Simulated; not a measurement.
# GaSb monolayer under biaxial strain in the plane of the sheet, part 2 of 2

Wanted: the shifts of the zone-centre modes of GaSb monolayer with strain.

DFT LDA, scalar-relativistic, plane waves, PAW; PAW set soft_1.

So far. Step 3 (Tight relaxation): The largest force component left is 0.69 meV/Å, within the tolerances set.

## 4. Zone-centre response at rest

The force constants come from the linear response of the density to a displacement.

The modes at rest are the reference of the series.

Contents of input.yaml:

```yaml
crystal:
  lattice:
    - [4.2686047967, 0.0, 0.0]
    - [-2.1343023983, 3.6967201926, 0.0]
    - [0.0, 0.0, 25.2]
  atoms:
    - { symbol: Ga, position: [0.3333333333, 0.6666666667, 0.4097773206] }
    - { symbol: Sb, position: [0.6666666667, 0.3333333333, 0.3838734731] }
  periodic: [true, true, false]
kpoints:
  mp_grid: { grid: [9, 9, 1] }
hamiltonian:
  xc: lda
  pseudopotentials: { kind: paw, paw: { folder: soft_1 }, xc_functional: pbe }
scf:
  occupations: { method: fixed }
output:
  eigenvalues: true
phonons:
  method: dfpt
```

On the command line:

```bash
$ dft run input.yaml --threads 4 --pin off --max-ram 16384MiB --backend cpu --events-out ev --progress --plain --runs-dir out
```

Numbers of over 12 decimals in the logs are rounded to 6 here.

The program printed:

```text
[...]
Crystal: 2 atoms, lattice volume = 397.652 Å³
Basis set: ecut = 420 eV, 7759 PW (Γ), exchange–correlation on 60×60×360 points (8 copies of the dense FFT grid, shifted against one another)
Bands: 18, of which v1, the nominal top of the filled ones, is band 14 counted from 1 (13 counted from 0)
Symmetry: 6 space group operations
k-points: 25 of 81 (irreducible under 2 space group operations, time reversal used)
[...]
SCF iter  10: F=-10042.082731 eV  HF=-10042.082731 eV  |F-HF|=3.27e-11  |Δ(HF+E_count)|=   1.72e-9  Δρ=1.30e-7  dr2=9.21e-11  ethr=1.00e-12  ⟨swp⟩=20.8  Hψ=4557  notcnv=0
SCF 1 converged in 10 iterations: F = -10042.082731 eV  dr2 = 9.21e-11
[...]
DFPT response loops at Γ: preconditioner auto → none (the input reference at scf.mixing.eps_inf says where Resta's filter doesn't serve); β = 0.50; Broyden in place of MSR1
SCF converged after 10 iterations
Free energy (F): -10042.082731 eV
[...]
Internal energy: -10042.082731 eV  (E = F + TS)
E sigma→0 (E₀):  -10042.082731 eV
Fermi energy:    -5.160582 eV
[...]
--- Band table (eV; the first three rows and the last of 25) ---
  k-point 0: bands = [... 10 lower, -15.4277, -7.7002, -5.1606, -5.1606, -4.1431, -2.1159, -0.8421, -0.8421]
  k-point 1: bands = [... 10 lower, -15.3108, -7.7948, -6.2620, -5.4059, -3.1042, -2.0438 (-2.0437°), -0.9408, -0.3827]
  k-point 2: bands = [... 10 lower, -14.9704, -8.6961, -6.6803, -5.8987, -2.8786, -2.0302, -0.3607, 0.2618]
  k-point 24: bands = [... 10 lower, -14.1682, -10.3822, -7.4100, -5.9499, -3.0567, -0.7549, -0.2175, 0.4367]
  ° read free of the cell's end (the report's vacuum.weakly_bound_levels)
--- Phonons (Γ-DFPT): 4 representative perturbations + reference, on 25 of 81 k-points (Σ response iterations 14) ---
  k mesh reduced under 2 symmetry operations, with k and −k counted as one. Each operation leaves every solved perturbation unchanged. A smaller set is not used because it would not reduce the number of displacements times k-points to solve
  ASR residual: 2.085e-4 → 0.000e0 eV/Å²; symmetrization residual: 5.125e-5 eV/Å²
  ASR residual per site (eV/Å²): 2.08e-4 3.54e-5
  Γ frequencies (cm⁻¹): 0.00 0.00 0.00 127.03 244.66 244.66
  non-analytic LO–TO correction: not included (Born effective charges unavailable; polar crystals: no LO–TO splitting at Γ)
```

Run time: 26 s. Hardware: 4 threads of Arm Neoverse V1, shared host; peak memory 1 GiB; 95 s of CPU time.

Numbers from this step:

```
sum-rule residual before enforcement                    : 2.08e-4 eV/Å²
point group                                             : 3m
highest optical mode at the zone centre (no LO-TO term) : 244.7 cm⁻¹
lowest optical zone-centre mode                         : 127.0 cm⁻¹
```

Without the LO-TO term. Patterns of degenerate modes are one choice out of their space. The modes at Γ (shares of kinetic energy by element, %):

| mode | frequency (cm⁻¹) | symmetry | Ga % | Sb % |
| --- | --- | --- | --- | --- |
| 1 | 0.0 | acoustic | 36 | 64 |
| 2 | 0.0 | acoustic | 36 | 64 |
| 3 | 0.0 | acoustic | 36 | 64 |
| 4 | 127.0 | A1 | 64 | 36 |
| 5 | 244.7 | E | 64 | 36 |
| 6 | 244.7 | E | 64 | 36 |

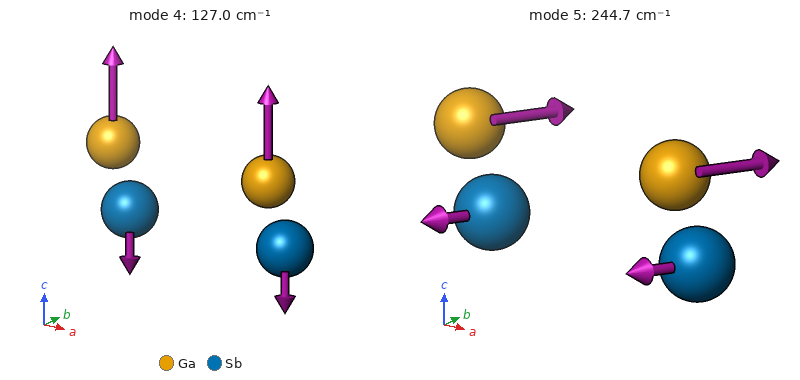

Displacement patterns of modes 4 and 5 at Γ; arrows are exaggerated. 2×1×1 cells are drawn.

Before it was imposed, the acoustic sum rule was missed by 2.1e-4 eV/Å². Small misses are needed for a sound result but don't prove that mesh and cutoff are converged. The lowest optical mode is real, 127 cm⁻¹.

## 5. Relaxation of a member: biaxial strain of +4 % in the plane of the sheet

The cell takes a biaxial strain of +4 % in the plane of the sheet. The cell is held, and the atoms relax in it.

input.yaml, the sections that differ from step 4:

```yaml
crystal:
  lattice:
    - [4.4393489885, 0.0, 0.0]
    - [-2.2196744943, 3.8445890003, 0.0]
    - [0.0, 0.0, 25.2]
  atoms:
    - { symbol: Ga, position: [0.3333333333, 0.6666666667, 0.4086053553] }
    - { symbol: Sb, position: [0.6666666667, 0.3333333333, 0.3850454384] }
  periodic: [true, true, false]
scf:
  occupations: { method: gaussian, width: 0.02 }
output:
  forces: true
  stress: true
  eigenvalues: true
relax:
  adjacent_minimum: "off"
  f_tol: 0.001
  max_steps: 60
# kpoints, hamiltonian: as in step 4
# phonons: removed
```

The program printed:

```text
[...]
--- Relaxed structure (4 steps of the walk, 4 accepted, 0 SCFs on fresh bases) ---
  F+E_penalty+E_count = -10041.99752901 eV   max|allowed force component| = 4.367e-4 eV/Å
  cell:  # Å, volume = 430.1003 Å³
    - [4.439349, 2.8867613880610462e-11, 0.0]
    - [-2.219674, 3.844589, 0.0]
    - [0.0, 0.0, 25.2]
  atoms:
    - { symbol: Ga, position: [0.333333, 0.666667, 0.408336] }
    - { symbol: Sb, position: [0.666667, 0.333333, 0.385315] }
[key lines of the parts left out:]
SCF converged after 4 iterations
Free energy (F): -10041.997529 eV
Fermi energy:    -5.095996 eV
P = ½ c Tr σ = -1.9741 N/m
```

It took 12 s on 4 threads; peak memory 0.62 GiB; 43 s of CPU time.

Step by step:

```csv
step,energy less that of the first step (eV),largest force component (eV/Å)
1,0.0000,0.0309
2,-0.0001,0.0194
3,-0.0002,0.0004
4,-0.0002,0.0004
```

Forces are held to the 6 operations that the run works with; a distortion that breaks them can't arise in this run.

Final coordinates:

```
Ga Sb
1.0
     4.43935    0.00000    0.00000
    -2.21967    3.84459    0.00000
     0.00000    0.00000   25.20000
Ga Sb
1 1
Cartesian
  0.0000 2.5631 10.2901
  2.2197 1.2815 9.7099
```

This step gave:

| Quantity | Value |
| --- | --- |
| gap on the k-mesh | 0.1666 eV |
| area per atom | 8.534 Å² |

The largest force component left is 0.48 meV/Å.

## 6. Zone-centre modes of the member: biaxial strain of +4 % in the plane of the sheet

The zone-centre modes follow for biaxial strain of +4 % in the plane of the sheet.

input.yaml, the sections that differ from step 5:

```yaml
crystal:
  lattice:
    - [4.4393489885, 0.0, 0.0]
    - [-2.2196744943, 3.8445890003, 0.0]
    - [0.0, 0.0, 25.2]
  atoms:
    - { symbol: Ga, position: [0.3333333333, 0.6666666667, 0.4083359183] }
    - { symbol: Sb, position: [0.6666666667, 0.3333333333, 0.3853148754] }
  periodic: [true, true, false]
output:
  eigenvalues: true
phonons:
  method: dfpt
# kpoints, hamiltonian, scf: as in step 5
# relax: removed
```

The program printed:

```text
[...]
Crystal: 2 atoms, lattice volume = 430.100 Å³
Basis set: ecut = 420 eV, 8443 PW (Γ), exchange–correlation on 60×60×360 points (8 copies of the dense FFT grid, shifted against one another)
Bands: 18, of which v1, the nominal top of the filled ones, is band 14 counted from 1 (13 counted from 0)
Symmetry: 6 space group operations
k-points: 25 of 81 (irreducible under 2 space group operations, time reversal used)
[...]
SCF iter  12: F=-10041.997513 eV  HF=-10041.997513 eV  |F-HF|=1.64e-11  |Δ(HF+E_count)|=  1.09e-11  Δρ=8.62e-9  dr2=4.90e-13  ethr=1.00e-12  ⟨swp⟩=7.5  Hψ=2148  notcnv=0
SCF 1 converged in 12 iterations: F = -10041.997513 eV  dr2 = 4.90e-13
[...]
SCF converged after 12 iterations
Free energy (F): -10041.997513 eV
[...]
Internal energy: -10041.997513 eV  (E = F + TS)
E sigma→0 (E₀):  -10041.997513 eV
Fermi energy:    -5.096010 eV
[...]
--- Band table (eV; the first three rows and the last of 25) ---
  k-point 0: bands = [... 10 lower, -15.1642, -7.5865, -5.4885, -5.4885, -5.0135, -1.9713, -1.2280, -1.2280]
  k-point 1: bands = [... 10 lower, -15.0618, -7.8527, -6.4128, -5.6944, -3.8984, -1.9346 (-1.9346°), -1.3356, -0.8159]
  k-point 2: bands = [... 10 lower, -14.7659, -8.9134, -6.5305, -6.1170, -3.4202, -2.0436, -0.7946, 0.0620]
  k-point 24: bands = [... 10 lower, -14.0859, -10.4573, -7.4017, -5.8476, -3.1513, -1.4913, -0.5825, 0.3324]
  ° read free of the cell's end (the report's vacuum.weakly_bound_levels)
[...]
ASR residual: 6.031e-5 → 0.000e0 eV/Å²; symmetrization residual: 6.045e-5 eV/Å²
  ASR residual per site (eV/Å²): 6.03e-5 5.49e-5
  Γ frequencies (cm⁻¹): 0.00 0.00 0.00 117.68 213.14 213.14
[...]
```

The job ended after 29 s (4 threads; peak memory 1.1 GiB; 1.8 min of CPU time).

This step gave:

```
sum-rule residual before enforcement                    : 6.03e-5 eV/Å²
highest optical mode at the zone centre (no LO-TO term) : 213.1 cm⁻¹
lowest optical zone-centre mode                         : 117.7 cm⁻¹
```

Without the LO-TO term. Patterns of degenerate modes are one choice out of their space. Modes at Γ, with each element's share of the kinetic energy:

```
mode  frequency (cm⁻¹)  symmetry  Ga %  Sb %
   1               0.0  acoustic    36    64
   2               0.0  acoustic    36    64
   3               0.0  acoustic    36    64
   4             117.7        A1    64    36
   5             213.1         E    64    36
   6             213.1         E    64    36
```

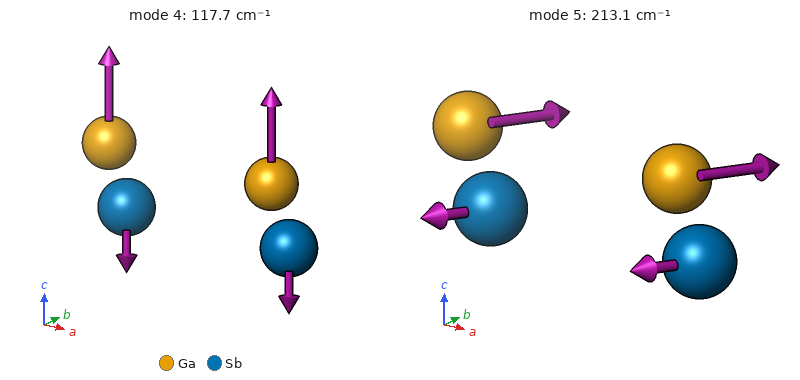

Displacement patterns of modes 4 and 5 at Γ; arrows are exaggerated. 2×1×1 cells are drawn.

The lowest optical mode is real, 118 cm⁻¹, and the highest lies at 213.1 cm⁻¹.

## 7. A member of the series: biaxial strain of -3 % in the plane of the sheet

The cell takes a biaxial strain of -3 % in the plane of the sheet. The cell is held, and the atoms relax in it.

input.yaml, the sections that differ from step 6:

```yaml
crystal:
  lattice:
    - [4.1405466528, 0.0, 0.0]
    - [-2.0702733264, 3.5858185869, 0.0]
    - [0.0, 0.0, 25.2]
  atoms:
    - { symbol: Ga, position: [0.3333333333, 0.6666666667, 0.4108489109] }
    - { symbol: Sb, position: [0.6666666667, 0.3333333333, 0.3828018828] }
  periodic: [true, true, false]
output:
  forces: true
  stress: true
  eigenvalues: true
relax:
  adjacent_minimum: "off"
  f_tol: 0.001
  max_steps: 60
# kpoints, hamiltonian, scf: as in step 6
# phonons: removed
```

The program printed:

```text
[...]
Crystal: 2 atoms, lattice volume = 374.151 Å³
Basis set: ecut = 420 eV, 7189 PW (Γ)
Bands: 18, of which v1, the nominal top of the filled ones, is band 14 counted from 1 (13 counted from 0)
Symmetry: 6 space group operations
[...]
k-points: 12 of 81 (time reversal used)
[...]
° read free of the cell's end (the report's vacuum.weakly_bound_levels)
--- Relaxed structure (3 steps of the walk, 3 accepted, 0 SCFs on fresh bases) ---
  F+E_penalty+E_count = -10042.02749565 eV   max|allowed force component| = 4.011e-4 eV/Å
  cell:  # Å, volume = 374.1507 Å³
    - [4.140547, 0.0, 0.0]
    - [-2.070273, 3.585819, 0.0]
    - [0.0, 0.0, 25.2]
  atoms:
    - { symbol: Ga, position: [0.333333, 0.666667, 0.411465] }
    - { symbol: Sb, position: [0.666667, 0.333333, 0.382186] }
[key lines of the parts left out:]
SCF converged after 5 iterations
Free energy (F): -10042.027496 eV
Fermi energy:    -4.320229 eV
P = ½ c Tr σ = 1.9725 N/m
```

The job ended after 7.2 s (4 threads; peak memory 0.58 GiB).

Step by step:

```csv
step,energy less that of the first step (eV),largest force component (eV/Å)
1,0.0000,0.0969
2,-0.0015,0.0003
3,-0.0015,0.0004
```

The run keeps the 6 symmetry operations that it works with, so distortions that break them were not tested.

The atoms that moved most (Å):

| atom | dx | dy | dz | length |
| --- | --- | --- | --- | --- |
| Ga1 | 0.000 | 0.000 | 0.016 | 0.016 |
| Sb2 | 0.000 | 0.000 | -0.016 | 0.016 |

Final coordinates:

```xyz
2
Lattice="4.1405 0.0000 0.0000 -2.0703 3.5858 0.0000 0.0000 0.0000 25.2000" Properties=species:S:1:pos:R:3
Ga    0.0000    2.3905   10.3689
Sb    2.0703    1.1953    9.6311
```

Numbers from this step:

| Item | Value |
| --- | --- |
| gap on the k-mesh | 0.8871 eV |
| area per atom | 7.424 Å² |

The largest force component left is 0.41 meV/Å.

## 8. Zone-centre modes of the member: biaxial strain of -3 % in the plane of the sheet

The zone-centre modes follow for biaxial strain of -3 % in the plane of the sheet.

input.yaml, the sections that differ from step 7:

```yaml
crystal:
  lattice:
    - [4.1405466528, 0.0, 0.0]
    - [-2.0702733264, 3.5858185869, 0.0]
    - [0.0, 0.0, 25.2]
  atoms:
    - { symbol: Ga, position: [0.3333333333, 0.6666666667, 0.411464781] }
    - { symbol: Sb, position: [0.6666666667, 0.3333333333, 0.3821860127] }
  periodic: [true, true, false]
scf:
  occupations: { method: fixed }
output:
  eigenvalues: true
phonons:
  method: dfpt
# kpoints, hamiltonian: as in step 7
# relax: removed
```

The program printed:

```text
[...]
Crystal: 2 atoms, lattice volume = 374.151 Å³
Basis set: ecut = 420 eV, 7189 PW (Γ), exchange–correlation on 60×60×360 points (8 copies of the dense FFT grid, shifted against one another)
Bands: 18, of which v1, the nominal top of the filled ones, is band 14 counted from 1 (13 counted from 0)
Symmetry: 6 space group operations
k-points: 25 of 81 (irreducible under 2 space group operations, time reversal used)
[...]
k-point 2: bands = [... 10 lower, -15.0637, -8.4823, -6.7435, -5.5961, -2.4948, -2.0051, -0.0265, 0.2941]
  k-point 24: bands = [... 10 lower, -14.1605, -10.2287, -7.3099, -6.0172, -3.0105, -0.2029 (-0.2029°), 0.0564, 0.5976]
  ° read free of the cell's end (the report's vacuum.weakly_bound_levels)
[...]
ASR residual: 1.345e-4 → 0.000e0 eV/Å²; symmetrization residual: 5.983e-5 eV/Å²
  ASR residual per site (eV/Å²): 1.35e-4 1.04e-4
  Γ frequencies (cm⁻¹): 0.00 0.00 0.00 140.76 263.43 263.43
[...]
[key lines of the parts left out:]
SCF converged after 11 iterations
Free energy (F): -10042.027490 eV
Fermi energy:    -4.763794 eV
```

Run time: 25 s. Hardware: 4 threads; peak memory 0.98 GiB; 93 s of CPU time.

Numbers from this step:

| Item | Value |
| --- | --- |
| sum-rule residual before enforcement | 1.35e-4 eV/Å² |
| highest optical mode at the zone centre (no LO-TO term) | 263.4 cm⁻¹ |
| lowest optical zone-centre mode | 140.8 cm⁻¹ |

Without the LO-TO term. Patterns of degenerate modes are one choice out of their space. Modes at Γ, with each element's share of the kinetic energy:

| mode | frequency (cm⁻¹) | symmetry | Ga % | Sb % |
| --- | --- | --- | --- | --- |
| 1 | 0.0 | acoustic | 36 | 64 |
| 2 | 0.0 | acoustic | 36 | 64 |
| 3 | 0.0 | acoustic | 36 | 64 |
| 4 | 140.8 | A1 | 64 | 36 |
| 5 | 263.4 | E | 64 | 36 |
| 6 | 263.4 | E | 64 | 36 |

The lowest optical mode is real, 141 cm⁻¹, and the highest lies at 263.4 cm⁻¹.

For the highest optical mode at the zone centre (no LO-TO term), step 4 gave 245 cm⁻¹; this run, with strain -3 %, gives 263 cm⁻¹ (+8 %).

## 9. All members side by side

The members are set side by side, also those not shown above.

Energies are extrapolated to zero smearing, and E0 is that at rest; members with a gap under 0.05 eV are left out; the cell is clamped and the atoms are relaxed. State of the crystal along the series:

```
strain (%)  E - E0 (meV/atom)  gap on mesh (eV)
        -3              27.62            0.8871
        -2              12.08             1.039
        -1              2.966              1.17
         0                  0             1.017
         1              2.856             0.782
         2              11.18            0.5556
         3              24.56            0.3502
         4               42.6            0.1666
```

Optical modes are counted from below at rest and tracked from member to member by their patterns, and modes that stay within 0.3 cm⁻¹ of each other stand once; labels, where given, are those at rest; members with a gap under 0.05 eV are left out; the cell is clamped and the atoms are relaxed. Optical modes along the series:

```
strain (%)  optical mode 1 A1 (cm⁻¹)  optical mode 2 E (cm⁻¹)
        -3                     140.8                    263.4
        -2                     135.6                    257.8
        -1                     130.9                    251.6
         0                       127                    244.7
         1                     123.7                    237.4
         2                     121.1                    229.6
         3                     119.1                    221.5
         4                     117.7                    213.1
```

Value and slope at zero strain of a cubic (a lower polynomial where under five rows exist) through the rows within 2 % of rest. Slopes at rest:

| mode | frequency (cm⁻¹) | shift per percent of strain (cm⁻¹) |
| --- | --- | --- |
| optical mode 1 A1 | 127 | -3.63 |
| optical mode 2 E | 244.7 | -7.11 |

## 10. What came out

* members: 8
* highest optical mode at the zone centre (no LO-TO term), at rest: 244.7 cm⁻¹
* optical mode 1 A1, shift per percent: -3.63 cm⁻¹
* optical mode 2 E, shift per percent: -7.11 cm⁻¹

The fastest shift in the table of slopes is -7.1 cm⁻¹ for each percent (optical mode 2 E). At strain (%) 5 the gap on the mesh is under 0.05 eV, where mesh and smearing no longer suit, so this member is left out. These are harmonic frequencies at zero temperature: anharmonic shifts, linewidths and thermal expansion are left out. Spin-orbit coupling is left out, which can matter for the heavy elements here. The starting cell was built on a prototype and not taken from a measurement. The PAW files were made for PBE; the program adapts parts of them to the functional of the run, but their partial waves stay those of PBE, an approximation that was not tested in this session. Only the zone centre was solved, so an instability at another wavevector cannot show here. In a sheet the LO-TO splitting vanishes at the zone centre, so no such term is missing here.

[Logs are printed without paths, hosts, clocks, repeated set-up lines and the standing remarks that a program may print on its own settings, such as how far it seeks lower states.]

[Hosts, paths, dates, database ids (printed as entryN), source tags and the programs' standing remarks are cut or masked in the printed files.]
